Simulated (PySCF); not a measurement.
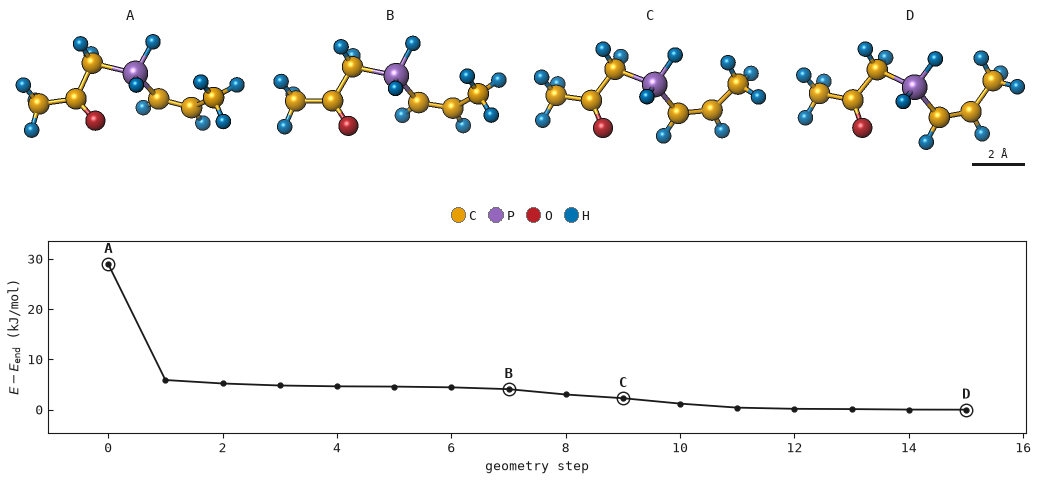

Frames of a relaxation of C6H12OP (charge +1), marked on the history of the run. Style: ball-and-stick. Shown at a tilt.

The start comes from GFN2-xTB. Its atoms were then displaced at random by about 0.01 Å.

These are results of PBE0-D3(BJ)/def2-SVP geometry optimisation, gas phase in PySCF 2.14.0, density-fitted response routines, not measurements. 

### Describe the path.

Over 15 geometry steps the energy falls by 29.0 kJ/mol. The atom that moves furthest after the best rigid fit is an H atom (2.11 Å). Largest moves by element: H 2.11 Å, C 1.17 Å, P 0.84 Å, O 0.59 Å. Among the contacts that change: O–P 2.403 → 2.662 Å, H–P 1.374 → 1.408 Å, C–P 1.805 → 1.773 Å, C–P 1.793 → 1.821 Å. Bond angles that change, for instance: P–C–C 98.7° → 106.0°, C–C–C 124.4° → 130.3°, C–P–H 116.0° → 111.2°. Among other motions, groups turn about C–P by about 70°. From step 0 to 7: H atoms move most (0.40 Å), energy −24.9 kJ/mol. From step 7 to 9: an H atom moves most (1.19 Å), energy −1.80 kJ/mol. From step 9 to 15: an H atom moves most (0.54 Å), energy −2.28 kJ/mol.

Time and hardware: the PBE0-D3(BJ)/def2-SVP geometry optimisation behind this (20 atoms in its input) took 5.2 min of wall time on one thread of Intel Xeon Platinum 8259CL, with a peak memory of 0.84 GiB. The host was shared, so the time is rough.
